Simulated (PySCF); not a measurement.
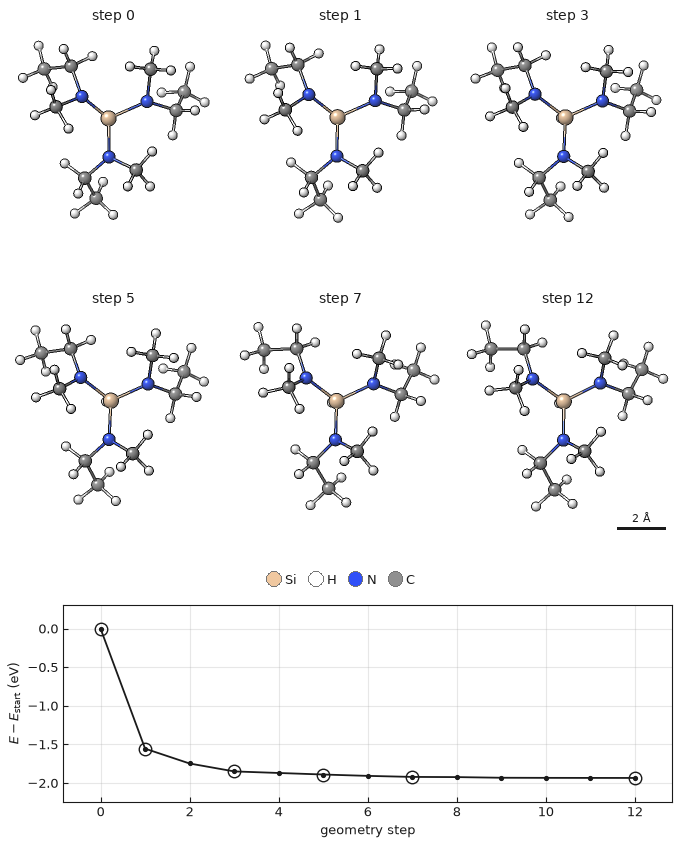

Frames of a relaxation of C₉H₂₅N₃Si, marked on the history of the run. Style: ball-and-stick. Shown face on.

The start comes from GFN2-xTB. Its atoms were then displaced at random by about 0.03 Å.

Level of theory: PBE0-D3(BJ)/def2-SVP geometry optimisation, gas phase in PySCF. 

What happens along the run?

Over 12 geometry steps the energy falls by 1.934 eV. The largest move after the best rigid fit is that of an H atom, 0.74 Å. By element the largest moves are H 0.74 Å, C 0.40 Å, N 0.25 Å, Si 0.16 Å. Among the contacts that change: N–Si 1.620 → 1.734 Å, C–H 1.019 → 1.101 Å, C–H 1.179 → 1.101 Å, C–H 1.035 → 1.109 Å. Among the angles between lasting bonds that change: N–C–H 97.7° → 109.6°, C–N–C 106.6° → 116.6°, H–C–H 116.1° → 107.3°. From step 0 to 1: an H atom moves most (0.21 Å), energy −1.554 eV. From step 1 to 3: H atoms move most (0.24 Å), energy −0.295 eV. From step 3 to 5: an H atom moves most (0.19 Å), energy −0.040 eV. From step 5 to 7: an H atom moves most (0.40 Å), energy −0.031 eV. From step 7 to 12: an H atom moves most (0.15 Å), energy −0.013 eV.

Timing: the PBE0-D3(BJ)/def2-SVP geometry optimisation behind this (38 atoms in its input) needed 7 min on 2 threads of AMD EPYC 9R45, with a peak memory of 2.9 GiB. The host was shared, so the time is rough.
